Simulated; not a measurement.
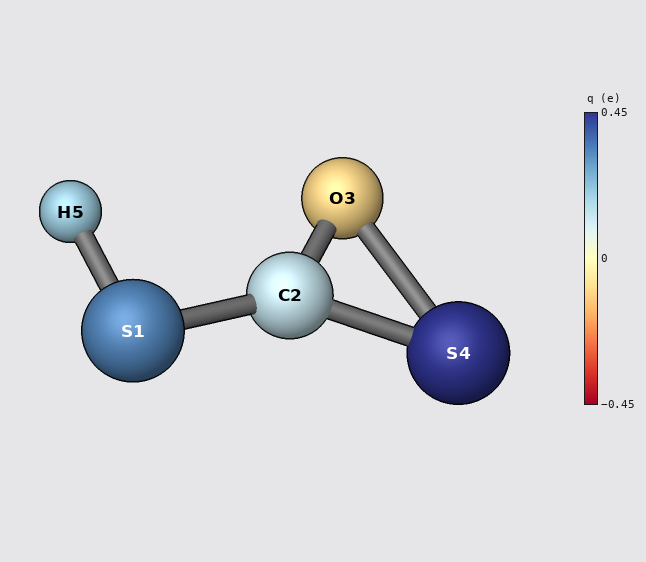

Atoms are coloured by their Mulliken charges. Charge +1, singlet. The geometry was computed by an optimisation with PBE-D4/def2-SVP. No frequency run is at hand to confirm it as a minimum. Level of theory: RKS PBE-D4/def2-SVP.

Q: Which atom carries the highest charge (most positive or least negative)?

A: S4 (0.45 e).

Q: And the lowest?

A: O3 (−0.10 e).

Give the Mulliken charges atom by atom.

| atom | value (e) |
| --- | --- |
| S1 | 0.33 |
| C2 | 0.13 |
| O3 | −0.10 |
| S4 | 0.45 |
| H5 | 0.19 |

Mulliken values depend strongly on the basis set and can even reverse the polarity of a bond.

Run time: the run behind this (5 atoms in its input) took 8.5 s (wall time) on 2 threads of Arm Neoverse V1. The host was shared with other jobs. The program was a development build.
